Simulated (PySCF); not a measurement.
**GaH (charge +1, doublet): density, localisation and related maps**

```json
{"atom": "Ga", "x (Å)": "0.0000", "y (Å)": "0.0000", "z (Å)": "-0.0240"}
{"atom": "H", "x (Å)": "0.0000", "y (Å)": "0.0000", "z (Å)": "1.6430"}
```

The calculation used PySCF, PBE0/def2-TZVPPD, non-relativistic Hamiltonian with scalar-relativistic core potentials where named, at a bond length of 1.667 Å.

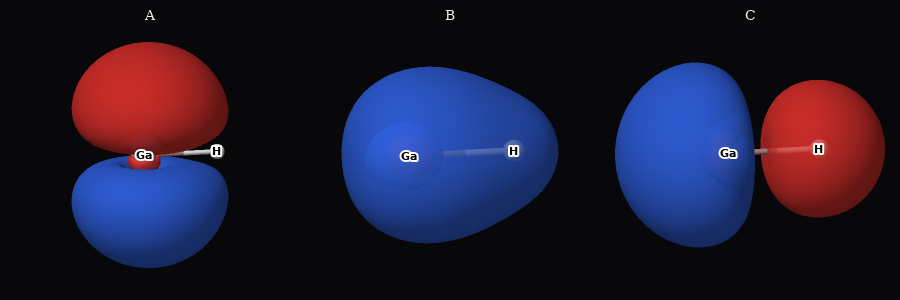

Figure 1. Three frontier β-spin orbitals, each drawn at the value that holds 80 % of its norm (blue and red are the two phases), in no order; of a degenerate pair one member is drawn.

Label each orbital by symmetry, say whether it is occupied, and order them by energy.

Orbital B: σ, occupied in this spin, −17.98 eV; mainly on Ga (75 %).
Orbital C: σ, empty in this spin, −10.71 eV; mainly on Ga (65 %).
Orbital A: π, empty in this spin, −8.03 eV; mainly on Ga (100 %).

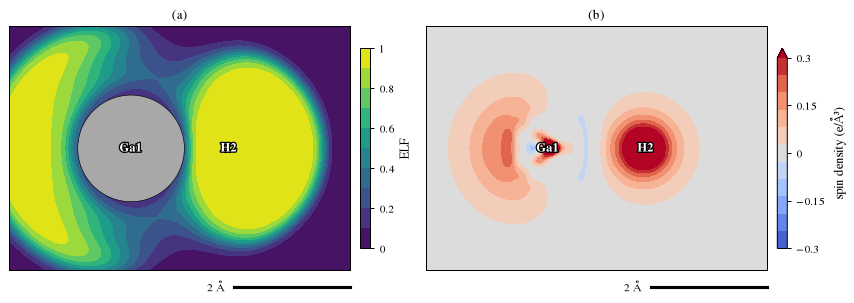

Figure 2. (a) electron localisation function; (b) spin density on a plane that holds the molecular axis. Grey discs cover the atomic cores in the ELF map.

Read the bonding off the picture.

Atoms in the plane: Ga and H.
Ga–H (1.67 Å): the ELF climbs to about 1 towards the hydrogen.
The unpaired spin (1 electron) lies mostly on Ga1 (about 0.6) and H2 (about 0.4), in electrons by Hirshfeld's partition.

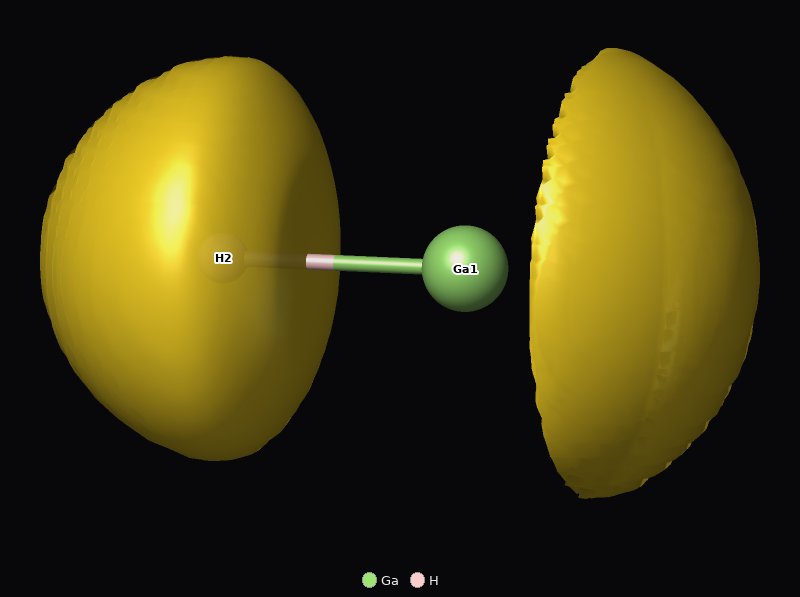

Figure 3. Isosurface of the ELF at 0.8 (yellow), seen from one side. Only the valence region is drawn (cores and ρ < 0.01 e/Å³ removed).

Where are the electrons localised?

The surface consists of one region around a hydrogen nucleus and one lobe on Ga, pointing away from the bonds (non-bonding electrons).
